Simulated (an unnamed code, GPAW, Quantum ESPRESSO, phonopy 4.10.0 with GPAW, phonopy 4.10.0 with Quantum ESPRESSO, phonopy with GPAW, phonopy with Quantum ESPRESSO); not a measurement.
**Sb (P-3m1): frozen phonons in the unit cell**

Is this structure of Sb (P-3m1) stable at the zone centre, and do the programs agree?

Method: DFT LDA, plane waves, GBRV ultrasoft pseudopotentials (first level), in Quantum ESPRESSO 7.5.

### 1. Set-up

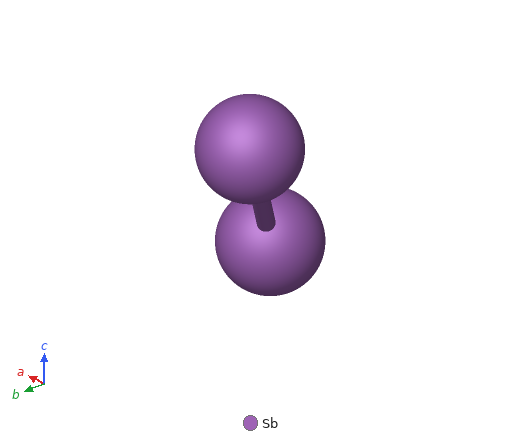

Start, viewed from a free direction; antimony purple.

The cell holds 2 atoms: 2 Sb. Its edges and angles: a = 4.120 Å, b = 4.120 Å, c = 20.000 Å, α = 90.0°, β = 90.0°, γ = 120.0°. Vacuum lies along c.

### 2. A first look

A cheap run with smearing and empty bands tells whether the crystal has a gap, which sets the smearing width and the k meshes later on.

This step: DFT LDA, scalar-relativistic, plane waves, PAW; PAW set soft_1 (unnamed code).

input.yaml reads:

```yaml
crystal:
  lattice:
    - [4.12, 0.0, 0.0]
    - [-2.06, 3.56802, 0.0]
    - [0.0, 0.0, 20.0]
  atoms:
    - { symbol: Sb, position: [0.333333, 0.666667, 0.541] }
    - { symbol: Sb, position: [0.666667, 0.333333, 0.459] }
kpoints:
  mp_grid: { grid: [6, 6, 1] }
hamiltonian:
  xc: lda
  pseudopotentials: { kind: paw, paw: { folder: soft_1 }, xc_functional: pbe }
scf:
  occupations: { method: gaussian, width: 0.1 }
output:
  forces: true
  stress: true
  eigenvalues: true
```

Started as:

```console
> dft run input.yaml --threads 2 --pin off --max-ram 5120MiB --backend cpu --events-out ev --progress --plain --runs-dir out
```

Numbers of over 12 decimals in the logs are rounded to 6 here.

What it wrote:

```text
Warning: the atoms were moved onto the symmetric positions of the space group found under crystal.symmetry.tolerance 1.0e-5 (fractional; no operation is sought that the atoms, as they stand in a round, miss by more than twice it, and no atom is moved by as much as it), and the run uses the moved positions. Before a round's move an operation carried an atom to 4.12e-6 Å from where it should land, the largest such dist [...]
Engine: dft, aarch64-unknown-linux-gnu
Pseudopotentials: kind: paw
Pseudopotential: Sb, paw, valence charge 15, recommended cutoff 420 eV (normal), soft_1/Sb.paw
Functional definition: SPW92
  exchange = slater_x
  correlation = pw_c
Crystal: 2 atoms, lattice volume = 294.005 Å³
Basis set: ecut = 420 eV, 5647 PW (Γ)
Bands: 19, of which v1, the nominal top of the filled ones, is band 15 counted from 1 (14 counted from 0)
Symmetry: 12 space group operations
[...]
E_ewald      = 3716.522240
  E_core_change = 1.117622  (= ΣΔE_core)
  E_smearing   = -0.000000  (= −TS)
  E_closure    = 0.000000  (closes the sum)
  Σ components = -12671.229500   (vs F -12671.229500, Δ=0.00e0)
--- Forces (eV/Å), atoms counted from 1 ---
  atom   1  Sb    -0.00000000    -0.00000000    -0.52231572
  atom   2  Sb     0.00000000     0.00000000     0.52231572
  max |Σ_I F_I| component: 1.11e-16 eV/Å
--- Stress (GPa, compression-positive) ---
       -0.715245       0.000000      -0.000000
        0.000000      -0.715245      -0.000000
        0.000000      -0.000000      -0.466894
  P = ⅓ Tr σ = -0.6325 GPa (-6.325 kbar)
--- Band table (eV; the first three rows and the last of 7) ---
  k-point 0: bands = [... 11 lower, -8.5158, -2.7126, -2.0876, -2.0876, -0.6196, 0.6660, 0.6660, 2.3862]
  k-point 1: bands = [... 11 lower, -8.5439, -3.8719, -2.6272, -2.6159, -0.3757, 1.1118, 1.1312, 2.7093]
  k-point 2: bands = [... 11 lower, -9.0912, -5.0862, -3.3462, -2.9425, -0.8653, 0.9346, 1.4200, 3.3781]
  k-point 6: bands = [... 11 lower, -10.6327, -5.5798, -3.8931, -3.8931, -0.6428, 1.4246, 1.4246, 4.4966]
[key lines of the parts left out:]
SCF converged after 6 iterations
Free energy (F): -12671.229500 eV
Fermi energy:    -1.480877 eV
```

Wall time 4.1 s (2 threads of Arm Neoverse N1, shared host); peak memory 0.37 GiB; 3.9 s of CPU time.

Worked out from the results:

- gap on the k-mesh: 1.222 eV
- area per atom: 7.35 Å²

A gap of 1.2 eV opens on this mesh, so the crystal is taken as an insulator.

### 3. The level's own cell, Quantum ESPRESSO LDA

A level has its own equilibrium cell, which is sought here; levels that aren't relaxed below take the first one's cell. Plane waves with GBRV ultrasoft potentials: the basis doesn't move with the atoms and converges with the cutoff.

This step: DFT LDA, plane waves, GBRV ultrasoft pseudopotentials (Quantum ESPRESSO 7.5).

relax.py reads:

```python
import os
import numpy as np
from ase.io import read, write
from ase.calculators.espresso import Espresso, EspressoProfile
from ase.constraints import FixSymmetry
from ase.optimize import BFGS
from ase.filters import FrechetCellFilter

def calculator(label):
    return Espresso(profile=EspressoProfile(command='mpirun -n 2 pw.x -nk 2', pseudo_dir=os.path.abspath('pseudo')), directory=label,
                    pseudopotentials={'Sb': 'Sb.upf'}, kpts=(6, 6, 1),
                    input_data=dict(ecutwfc=54.0, ecutrho=324.0, occupations='smearing', smearing='gaussian', degauss=0.002, conv_thr=1e-10,
                                    mixing_beta=0.7, electron_maxstep=200, tprnfor=True, tstress=True))

atoms = read('POSCAR')
atoms.set_constraint(FixSymmetry(atoms, symprec=1e-3))
atoms.calc = calculator('relax')
opt = BFGS(FrechetCellFilter(atoms, mask=[1, 1, 0, 0, 0, 1]), trajectory='relax.traj')
if not opt.run(fmax=0.002, steps=80):
    raise RuntimeError('relaxation not converged')
print('cell', atoms.cell.cellpar().round(4), 'volume per atom', round(atoms.get_volume() / len(atoms), 4))
```

POSCAR reads:

```
Sb
 1.0000000000000000
     4.1200000000000001    0.0000000000000000    0.0000000000000000
    -2.0600000000000001    3.5680200000000002    0.0000000000000000
     0.0000000000000000    0.0000000000000000   20.0000000000000000
 Sb 
   2
Direct
  0.3333330000000000  0.6666670000000000  0.5410000000000000
  0.6666670000000001  0.3333330000000000  0.4590000000000000
```

Started as:

```console
> python relax.py
```

What it wrote:

```text
[clock times left out]
Step          Energy          fmax
BFGS:    0    -5021.844498        0.647458
BFGS:    1    -5021.860852        0.504559
BFGS:    2    -5021.878812        0.183919
BFGS:    3    -5021.879740        0.132396
BFGS:    4    -5021.882101        0.065593
BFGS:    5    -5021.882371        0.021587
BFGS:    6    -5021.882384        0.003305
BFGS:    7    -5021.882385        0.000212
cell [  4.0168   4.0168  20.      90.      90.     120.    ] volume per atom 139.7279
```

The steps of the relaxation:

```tsv
step	energy less that of the first step (eV)	largest force (eV/Å)	volume (Å³)
1	0.0000	0.4959	294.00
2	-0.0164	0.3175	291.30
3	-0.0343	0.1839	283.52
4	-0.0352	0.1324	283.43
5	-0.0376	0.0085	281.26
6	-0.0379	0.0170	279.89
7	-0.0379	0.0033	279.46
8	-0.0379	0.0002	279.46
```

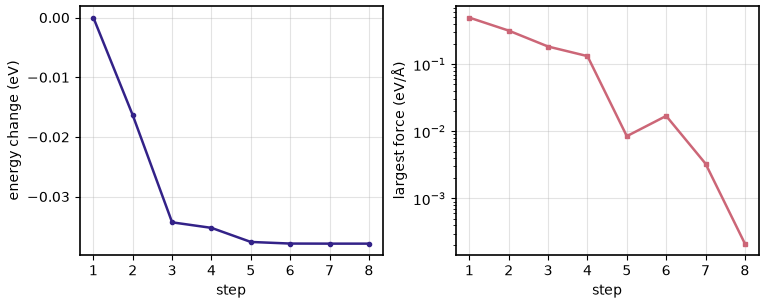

Energy and largest force along the relaxation.

```tsv
cell as run	before	after	change
a (Å)	4.120	4.017	-2.5 %
b (Å)	4.120	4.017	-2.5 %
```

Final coordinates:

```xyz
2
Lattice="4.0168 0.0000 0.0000 -2.0084 3.4786 0.0000 0.0000 0.0000 20.0000" Properties=species:S:1:pos:R:3
Sb    0.0000    2.3191   10.8108
Sb    2.0084    1.1595    9.1892
```

Worked out from the results:

| Property | Result |
| --- | --- |
| area per atom | 6.986 Å² |

The cutoff is raised for this step, since the stress converges more slowly than the forces and a low one would shrink the cell.

### 4. Displaced cells, Quantum ESPRESSO LDA (own cell)

At the zone centre all cells move alike, so single atoms of the unit cell are moved, by 0.02 Å along the few directions that symmetry leaves unlike. In this tall cell the chosen directions point almost along c, so the in-plane shifts are only some thousandths of an Å and the in-plane and shear modes carry more noise.

forces.py reads:

```python
import os
import numpy as np
from ase.io import read, write
from ase.calculators.espresso import Espresso, EspressoProfile
from glob import glob

def calculator(label):
    return Espresso(profile=EspressoProfile(command='mpirun -n 2 pw.x -nk 2', pseudo_dir=os.path.abspath('pseudo')), directory=label,
                    pseudopotentials={'Sb': 'Sb.upf'}, kpts=(6, 6, 1),
                    input_data=dict(ecutwfc=40.0, ecutrho=240.0, occupations='smearing', smearing='gaussian', degauss=0.002, conv_thr=1e-10,
                                    mixing_beta=0.7, electron_maxstep=200, tprnfor=True, tstress=False))

forces = []
for name in sorted(glob('POSCAR-*')):
    atoms = read(name, format='vasp')
    atoms.calc = calculator(name.replace('POSCAR', 'disp'))
    forces.append(atoms.get_forces())
    print(name, 'energy', round(atoms.get_potential_energy(), 6), 'eV  largest force', round(float(abs(forces[-1]).max()), 5), 'eV/A', flush=True)
np.save('forces.npy', np.array(forces))
```

POSCAR reads:

```
Sb
 1.0000000000000000
     4.0167633737931734    0.0000000000000000    0.0000000000000000
    -2.0083816868965867    3.4786191226957768    0.0000000000000000
     0.0000000000000000    0.0000000000000000   20.0000000000000000
 Sb 
   2
Direct
  0.3333333333333334  0.6666666666666666  0.5405386000000000
  0.6666666666666666  0.3333333333333334  0.4594614000000000
```

displace.py reads:

```python
import phonopy
from phonopy.interface.calculator import read_crystal_structure, write_supercells_with_displacements

cell, info = read_crystal_structure('POSCAR', interface_mode='vasp')
ph = phonopy.Phonopy(cell, supercell_matrix=[1, 1, 1], primitive_matrix='P')
ph.generate_displacements(distance=0.02)
write_supercells_with_displacements('vasp', ph.supercell, ph.supercells_with_displacements)
ph.save('phonopy_disp.yaml')
print(len(ph.supercells_with_displacements), 'displaced supercells of', len(ph.supercell), 'atoms')
```

Started as:

```console
> python displace.py
> python forces.py
```

What it wrote:

```text
POSCAR-001 energy -5021.857155 eV  largest force 0.18863 eV/A
POSCAR-002 energy -5021.857142 eV  largest force 0.19215 eV/A
```

The largest force component is 0.19 eV/Å. The forces are taken at 40 Ry, well under the cutoff of the relaxation, so they carry a larger basis error.

### 5. From forces to phonons, Quantum ESPRESSO LDA (own cell)

Forces over shifts give the constants, symmetry fills in the rest, and the drift of the forces is removed so that the acoustic modes vanish at Γ.

phonons.py reads:

```python
import numpy as np
import phonopy

ph = phonopy.load('phonopy_disp.yaml', produce_fc=False, is_nac=False)
f = np.load('forces.npy')
ph.forces = f - f.mean(axis=1, keepdims=True)
ph.produce_force_constants()
ph.symmetrize_force_constants()
ph.run_qpoints([[0, 0, 0]])
print('THz', np.round(ph.qpoints.frequencies[0], 3))
ph.set_irreps([0, 0, 0], degeneracy_tolerance=0.05)
ph.show_irreps()
```

Started as:

```console
> python phonons.py
```

What it wrote:

```text
THz [0.    0.    0.    5.065 5.065 6.243]

-------------------------------
  Irreducible representations
-------------------------------
q-point: [0. 0. 0.]
Point group: -3m
Point group at q-point: -3m

Original rotation matrices:

     1         2         3         4         5         6
 --------  --------  --------  --------  --------  --------
  1  0  0  -1  0  0   0 -1  0   0  1  0  -1  1  0   1 -1  0
  0  1  0   0 -1  0   1 -1  0  -1  1  0  -1  0  0   1  0  0
  0  0  1   0  0 -1   0  0  1   0  0 -1   0  0  1   0  0 -1

     7         8         9        10        11        12
 --------  --------  --------  --------  --------  --------
  0  1  0   0 -1  0   1 -1  0  -1  1  0  -1  0  0   1  0  0
  1  0  0  -1  0  0   0 -1  0   0  1  0  -1  1  0   1 -1  0
  0  0 -1   0  0  1   0  0 -1   0  0  1   0  0 -1   0  0  1

Transformation matrix:

 1.000  0.000  0.000
 0.000  1.000  0.000
 0.000  0.000  1.000

Rotation matrices after transformation matrix:

     E         i        C3        S6        C3        S6
 --------  --------  --------  --------  --------  --------
  1  0  0  -1  0  0   0 -1  0   0  1  0  -1  1  0   1 -1  0
  0  1  0   0 -1  0   1 -1  0  -1  1  0  -1  0  0   1  0  0
  0  0  1   0  0 -1   0  0  1   0  0 -1   0  0  1   0  0 -1

    C2'       sgd       C2'       sgd       C2'       sgd
 --------  --------  --------  --------  --------  --------
  0  1  0   0 -1  0   1 -1  0  -1  1  0  -1  0  0   1  0  0
  1  0  0  -1  0  0   0 -1  0   0  1  0  -1  1  0   1 -1  0
  0  0 -1   0  0  1   0  0 -1   0  0  1   0  0 -1   0  0  1

Character table:

  1 (  -0.000): Not found. Try adjusting tolerance value in IRREPS.
    ( 3,   0.0) ( 3, 180.0) ( 0,   0.0) ( 0,   0.0) ( 0,   0.0) ( 0,   0.0)
    ( 1, 180.0) ( 1,   0.0) ( 1, 180.0) ( 1,   0.0) ( 1, 180.0) ( 1,   0.0)

  4 (   5.065): Eg
    ( 2,   0.0) ( 2,   0.0) ( 1, 180.0) ( 1, 180.0) ( 1, 180.0) ( 1, 180.0)
    ( 0,   0.0) ( 0,   0.0) ( 0,   0.0) ( 0,   0.0) ( 0,   0.0) ( 0,   0.0)

  6 (   6.243): A1g
    ( 1,   0.0) ( 1,   0.0) ( 1,   0.0) ( 1,   0.0) ( 1,   0.0) ( 1,   0.0)
    ( 1,   0.0) ( 1,   0.0) ( 1,   0.0) ( 1,   0.0) ( 1,   0.0) ( 1,   0.0)
```

Worked out from the results:

| Quantity | Value |
| --- | --- |
| highest optical zone-centre mode (no LO-TO term) | 208.2 cm⁻¹ |
| lowest optical zone-centre mode | 168.9 cm⁻¹ |

No LO-TO term; unit eigenvectors of the mass-weighted matrix. Modes at Γ:

```tsv
mode	frequency (cm⁻¹)
1	0.0
2	0.0
3	0.0
4	168.9
5	168.9
6	208.2
```

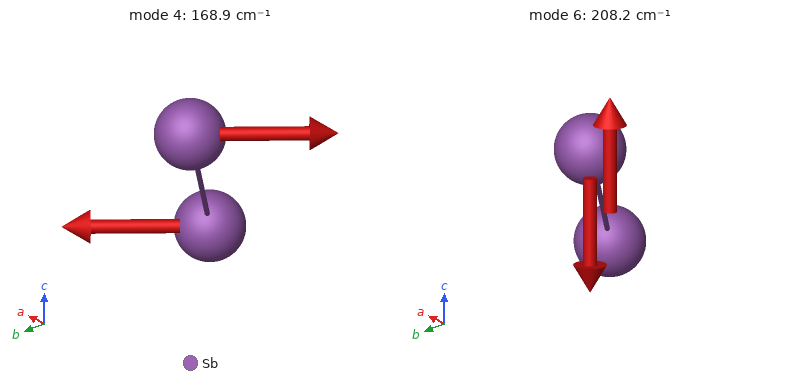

Displacement patterns of modes 4 and 6 at Γ; arrows are exaggerated.

The lowest optical mode at Γ lies at 169 cm⁻¹.

### 6. Atoms to rest in the given cell, GPAW LDA

The cell is kept, and the atoms are brought to rest at this level, so that the force constants belong to its own geometry. Plane waves don't move with the atoms and converge with the cutoff; the PAW setups add fixed atomic parts.

This step: DFT LDA, scalar-relativistic, plane waves, GPAW PAW setups (GPAW 26.7.0).

relax.py reads:

```python
import os
import numpy as np
from ase.io import read, write
from gpaw import GPAW, PW, FermiDirac
from ase.constraints import FixSymmetry
from ase.optimize import BFGS

def calculator(label):
    return GPAW(mode=PW(600), xc='LDA', kpts={'size': (9, 9, 1), 'gamma': True}, occupations=FermiDirac(0.01),
                convergence={'forces': 1e-4, 'density': 1e-7}, maxiter=200, txt=label + '.txt')

atoms = read('POSCAR')
atoms.set_constraint(FixSymmetry(atoms, symprec=1e-3))
atoms.calc = calculator('relax')
opt = BFGS(atoms, trajectory='relax.traj')
if not opt.run(fmax=0.002, steps=80):
    raise RuntimeError('relaxation not converged')
print('cell', atoms.cell.cellpar().round(4), 'volume per atom', round(atoms.get_volume() / len(atoms), 4))
```

POSCAR is that of step 4.

Started as:

```console
> mpirun -n 2 gpaw python relax.py
```

What it wrote:

```text
[clock times left out]
Step          Energy          fmax
BFGS:    0       -9.748411        0.041513
BFGS:    1       -9.748453        0.030081
BFGS:    2       -9.748500        0.000002
cell [  4.0168   4.0168  20.      90.      90.     120.    ] volume per atom 139.7279
cell [  4.0168   4.0168  20.      90.      90.     120.    ] volume per atom 139.7279
```

No atom moved by 0.005 Å in the relaxation.

The free energy falls by 0.0 meV an atom, and the optimiser's largest gradient ends at 2.0e-6 eV/Å.

### 7. Displaced cells, GPAW LDA

In this tall cell the chosen directions point almost along c, so the in-plane shifts are only some thousandths of an Å and the in-plane and shear modes carry more noise.

forces.py reads:

```python
import os
import numpy as np
from ase.io import read, write
from gpaw import GPAW, PW, FermiDirac
from glob import glob
from ase.parallel import parprint, world

def calculator(label):
    return GPAW(mode=PW(600), xc='LDA', kpts={'size': (9, 9, 1), 'gamma': True}, occupations=FermiDirac(0.01),
                convergence={'forces': 1e-4, 'density': 1e-7}, maxiter=200, txt=label + '.txt')

forces = []
for name in sorted(glob('POSCAR-*')):
    atoms = read(name, format='vasp')
    atoms.calc = calculator(name.replace('POSCAR', 'disp'))
    forces.append(atoms.get_forces())
    parprint(name, 'energy', round(atoms.get_potential_energy(), 6), 'eV  largest force', round(float(abs(forces[-1]).max()), 5), 'eV/A', flush=True)
if world.rank == 0:
    np.save('forces.npy', np.array(forces))
```

Changes to POSCAR since step 6:

```diff
@@ -8,3 +8,3 @@
 Direct
-  0.3333333333333334  0.6666666666666666  0.5405386000000000
-  0.6666666666666666  0.3333333333333334  0.4594614000000000
+  0.3333333333333333  0.6666666666666666  0.5404309000000000
+  0.6666666666666666  0.3333333333333333  0.4595691000000001
```

displace.py is that of step 4.

Started as:

```console
> python displace.py
> mpirun -n 2 gpaw python forces.py
```

What it wrote:

```text
POSCAR-001 energy -9.746609 eV  largest force 0.18745 eV/A
POSCAR-002 energy -9.746579 eV  largest force 0.19143 eV/A
```

Worked out from the results:

| Item | Value |
| --- | --- |
| net force left over, by displaced cell | 1.00e-5, 2.00e-5 eV/Å |

The largest force component is 0.19 eV/Å.

### 8. Force constants by phonopy, GPAW LDA

phonons.py is that of step 5.

Started as:

```console
> python phonons.py
```

What it wrote:

```text
THz [-0.     0.     0.     4.997  4.997  6.228]

-------------------------------
  Irreducible representations
-------------------------------
q-point: [0. 0. 0.]
Point group: -3m
Point group at q-point: -3m

Original rotation matrices:

     1         2         3         4         5         6
 --------  --------  --------  --------  --------  --------
  1  0  0  -1  0  0   0 -1  0   0  1  0  -1  1  0   1 -1  0
  0  1  0   0 -1  0   1 -1  0  -1  1  0  -1  0  0   1  0  0
  0  0  1   0  0 -1   0  0  1   0  0 -1   0  0  1   0  0 -1

     7         8         9        10        11        12
 --------  --------  --------  --------  --------  --------
  0  1  0   0 -1  0   1 -1  0  -1  1  0  -1  0  0   1  0  0
  1  0  0  -1  0  0   0 -1  0   0  1  0  -1  1  0   1 -1  0
  0  0 -1   0  0  1   0  0 -1   0  0  1   0  0 -1   0  0  1

Transformation matrix:

 1.000  0.000  0.000
 0.000  1.000  0.000
 0.000  0.000  1.000

Rotation matrices after transformation matrix:

     E         i        C3        S6        C3        S6
 --------  --------  --------  --------  --------  --------
  1  0  0  -1  0  0   0 -1  0   0  1  0  -1  1  0   1 -1  0
  0  1  0   0 -1  0   1 -1  0  -1  1  0  -1  0  0   1  0  0
  0  0  1   0  0 -1   0  0  1   0  0 -1   0  0  1   0  0 -1

    C2'       sgd       C2'       sgd       C2'       sgd
 --------  --------  --------  --------  --------  --------
  0  1  0   0 -1  0   1 -1  0  -1  1  0  -1  0  0   1  0  0
  1  0  0  -1  0  0   0 -1  0   0  1  0  -1  1  0   1 -1  0
  0  0 -1   0  0  1   0  0 -1   0  0  1   0  0 -1   0  0  1

Character table:

  1 (  -0.000): Not found. Try adjusting tolerance value in IRREPS.
    ( 3,   0.0) ( 3, 180.0) ( 0,   0.0) ( 0,   0.0) ( 0,   0.0) ( 0,   0.0)
    ( 1, 180.0) ( 1,   0.0) ( 1, 180.0) ( 1,   0.0) ( 1, 180.0) ( 1,   0.0)

  4 (   4.997): Eg
    ( 2,   0.0) ( 2,   0.0) ( 1, 180.0) ( 1, 180.0) ( 1, 180.0) ( 1, 180.0)
    ( 0,   0.0) ( 0,   0.0) ( 0,   0.0) ( 0,   0.0) ( 0,   0.0) ( 0,   0.0)

  6 (   6.228): A1g
    ( 1,   0.0) ( 1,   0.0) ( 1,   0.0) ( 1,   0.0) ( 1,   0.0) ( 1,   0.0)
    ( 1,   0.0) ( 1,   0.0) ( 1,   0.0) ( 1,   0.0) ( 1,   0.0) ( 1,   0.0)
```

Numbers from this step:

```
highest optical zone-centre mode (no LO-TO term) : 207.7 cm⁻¹
lowest optical zone-centre mode                  : 166.7 cm⁻¹
```

No LO-TO term; unit eigenvectors of the mass-weighted matrix. Modes at Γ:

```tsv
mode	frequency (cm⁻¹)
1	0.0
2	0.0
3	0.0
4	166.7
5	166.7
6	207.7
```

The highest optical mode goes from 208.2 cm⁻¹ in the first level to 207.7 cm⁻¹ in the same cell.

### 9. Side by side: Quantum ESPRESSO LDA GBRV ultrasoft 40 (own cell) and GPAW LDA 600

Modes are matched by rank at each shared wavevector, so modes of unlike symmetry can be paired where their order differs.

Worked out from the results:

- root-mean-square difference: 1.88 cm⁻¹
- largest difference: 2.27 cm⁻¹

Mode numbers are those of the first run; the acoustic modes at Γ are left out. Frequencies side by side, by row:

```tsv
q (reciprocal lattice)	mode	Quantum ESPRESSO LDA GBRV ultrasoft 40 (own cell) (cm⁻¹)	GPAW LDA 600 (cm⁻¹)
0 0 0	4	168.9	166.7
0 0 0	5	168.9	166.7
0 0 0	6	208.2	207.7
```

The largest difference on the solved modes is 2.3 cm⁻¹, 1.1 % of the first level's highest frequency.

(Part 1 of 2 ends here.)

[Host names and launcher messages were left out of these logs when they were recorded.]

[Logs are printed without paths, hosts, clocks, repeated set-up lines and the standing remarks that a program may print on its own settings, such as how far it seeks lower states.]

[Hosts, paths, dates, database ids (printed as entryN), source tags and the programs' standing remarks are cut or masked in the printed files.]
